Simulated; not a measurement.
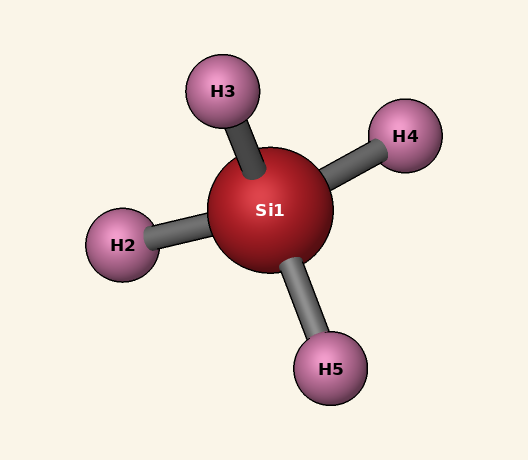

The questions are on Mulliken charges. The geometry was computed by an optimisation with PBE0-D4/def2-TZVP. No frequency run is at hand to confirm it as a minimum. Level of theory: RKS PBE0-D4/def2-TZVP.

List the Mulliken charges.

```tsv
atom	value (e)
Si1	0.07
H2	−0.02
H3	−0.02
H4	−0.02
H5	−0.02
```

Mulliken values depend strongly on the basis set and can even reverse the polarity of a bond.

Timing: the PBE0-D4/def2-TZVP relaxation behind this (5 atoms in its input) needed 3.2 s of wall time on 2 threads of Arm Neoverse N1. The host was shared, so the time is rough. The program was a development build.
